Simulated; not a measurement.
```cif
data_structure
_symmetry_space_group_name_H-M 'P 1'
_symmetry_Int_Tables_number 1
_cell_length_a 5.7510
_cell_length_b 5.9135
_cell_length_c 9.3609
_cell_angle_alpha 88.991
_cell_angle_beta 89.874
_cell_angle_gamma 89.973
_cell_volume 318.30
loop_
_atom_site_label
_atom_site_type_symbol
_atom_site_fract_x
_atom_site_fract_y
_atom_site_fract_z
_atom_site_occupancy
Pd1 Pd 0.50000 0.50000 0.00000 1
Pt1 Pt 0.00000 0.00000 0.00000 1
Pt2 Pt 0.50000 0.00000 0.50000 1
Pt3 Pt 0.00000 0.50000 0.50000 1
Se1 Se 0.88673 0.11958 0.57984 1
Se2 Se 0.61286 0.87781 0.07930 1
Se3 Se 0.38721 0.38036 0.42019 1
Se4 Se 0.11057 0.62375 0.92002 1
Se5 Se 0.11327 0.88042 0.42016 1
Se6 Se 0.38714 0.12219 0.92070 1
Se7 Se 0.61279 0.61964 0.57981 1
Se8 Se 0.88943 0.37625 0.07998 1
```

Space group P-1; a structure generated by program, which may or may not match a known phase.

All numbers below come from DFT PBE, scalar-relativistic, plane waves, PAW.

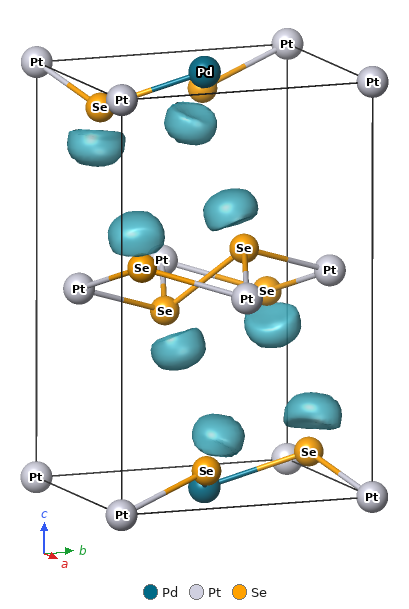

PdPt$_{3}$Se$_{8}$. Isosurface of the ELF at 0.85 (cyan), seen slightly off an axis. Only the valence region is drawn (cores and ρ < 0.01 e/Å³ removed). Sticks mark near contacts.

Question: What do the ELF domains correspond to?

Answer: The surface consists of eight lobes on Se, pointing away from the bonds (lone pairs), counted in one cell of 12 atoms. Regions shared between cells count once. Profiles from the grid: Se–Se (2.43 Å): the ELF peaks at about 0.70 between the atoms. Pt–Se (2.44 Å): the ELF is about 0.45 at the midpoint.

Question: Does the calculation make it a metal, or give it a gap?

Answer: It is gapped, with a Kohn–Sham gap of 1.1 eV on the k-point mesh (the band edges may lie off the mesh, which would make the gap smaller).

Run time: the PBE cell relaxation behind this (12 atoms in its input) took 4.7 min (wall time) on 4 threads of Intel Xeon 6975P-C (Granite Rapids), with a peak memory of 2.4 GiB. The command was `dft run input.yaml --threads 4 --pin off --max-ram 8192MiB --backend cpu --events-out ev --progress --plain --runs-dir out`. The host was shared, and the program was a development build.
